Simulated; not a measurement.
## Electronic structure of CH6BFGe in real space

| atom | x (Å) | y (Å) | z (Å) |
| --- | --- | --- | --- |
| C | -1.1151 | 0.7287 | 0.6193 |
| B | -1.0225 | -0.6070 | -0.1525 |
| F | -0.3428 | -1.6279 | 0.3598 |
| Ge | 0.3184 | 1.9264 | -0.0250 |
| H | -0.9684 | 0.6158 | 1.7046 |
| H | -2.0540 | 1.2653 | 0.4146 |
| H | -1.5036 | -0.7815 | -1.2526 |
| H | 0.2187 | 3.2650 | 0.7279 |
| H | 1.6946 | 1.2909 | 0.2393 |
| H | 0.1577 | 2.1791 | -1.5346 |

Geometry: PBE0-D3(BJ)/def2-SVP.

Method: isolated molecule in a Gaussian basis; Kohn-Sham density functional theory, functional PBE0.

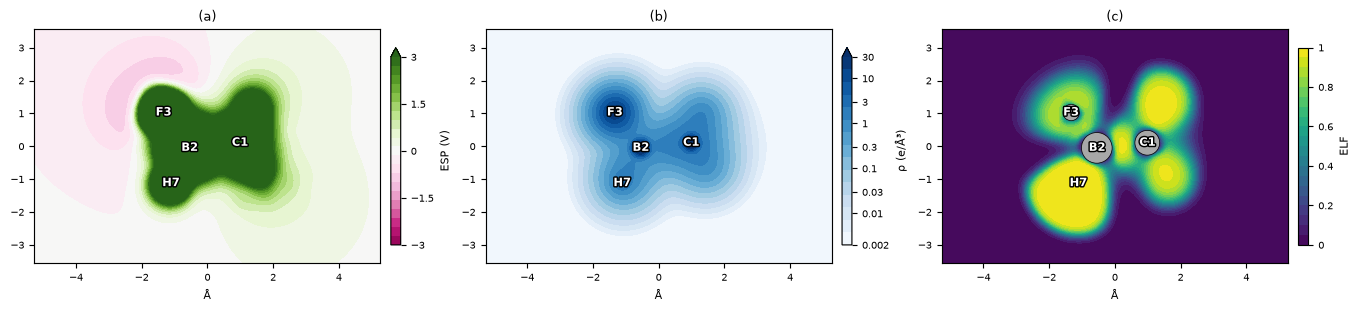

Figure 1. (a) electrostatic potential; (b) electron density; (c) ELF on the plane of atoms F3, B2 and H7. Grey discs cover the atomic cores in the ELF map.

Question: Describe what can be read from this map.

Answer: Atoms in the plane: C, B, F and H. B–F (1.33 Å): the density is about 2.2 e/Å³ at the midpoint; the ELF peaks at about 0.85 between the atoms: a polar covalent bond. C–B (1.55 Å): the density is about 1.5 e/Å³ at the midpoint; the ELF peaks at about 0.95 between the atoms: localised, covalent bonding. B–H (1.21 Å): the density is about 1.3 e/Å³ at the midpoint; the ELF climbs to about 1 towards the hydrogen, as it does in any bond to H (a covalent bond by its length). The ELF also peaks beside F3, away from the bonds: lone-pair regions. In this plane, outside the dense part of the molecule, the potential is most negative (−0.9 V) near F3.

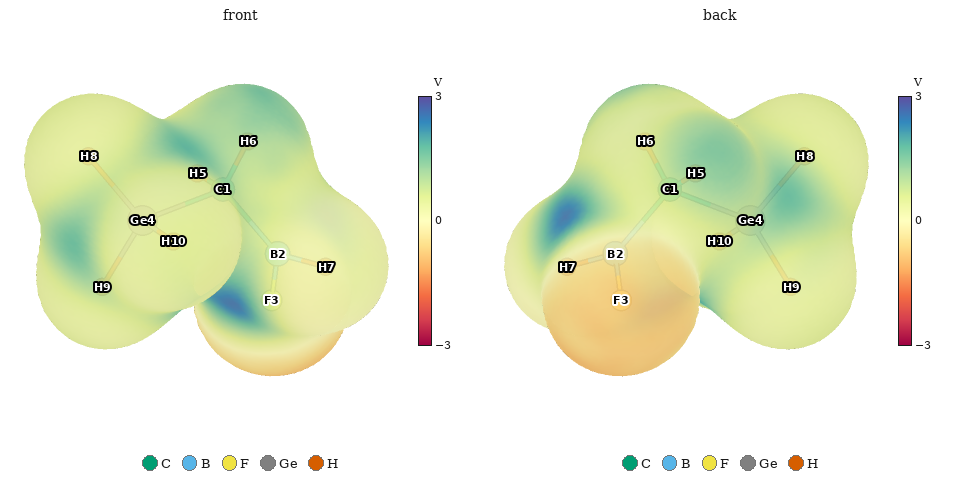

Figure 2. The electrostatic potential painted on the density surface at 0.004 e/bohr³, seen from the front and from behind; red is negative and blue positive.

Question: Where is the surface potential most negative and most positive?

Answer: The most negative region (about −0.9 V) lies over F3, the most positive (about +2.4 V) over B2.

Question: How polar is the molecule by this calculation?

Answer: Its dipole moment is 1.47 D.

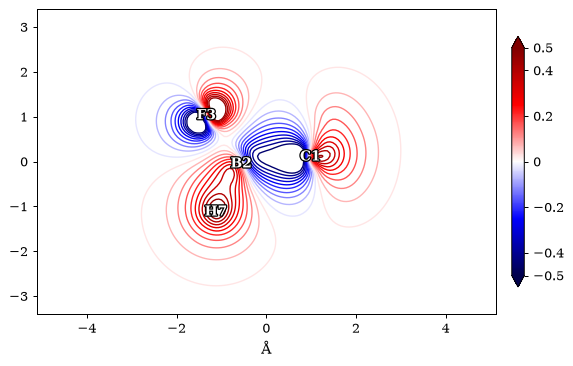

Figure 3. One frontier orbital on the plane of atoms F3, B2 and H7 (values in Å⁻³ᐟ²; the overall sign is arbitrary).

Question: Which orbital is it: HOMO or LUMO?

Answer: The HOMO, at −8.73 eV. By Hirshfeld shares it lies mainly on C1 (about 30 %), B2 (about 20 %), Ge4 (about 15 %), H7 (about 10 %), F3 (about 10 %) and H8 (about 10 %).

The run behind this (10 atoms in its input) needed 17 s (wall time) on 2 threads of Intel Xeon at 2.5 GHz (Skylake/Cascade Lake). Launch command: `dft run input.yaml --threads 2 --pin off --max-ram 4350MiB --events-out events.jsonl --progress --plain --runs-dir runs`. The host was shared, so the time is rough. The program was a development build.
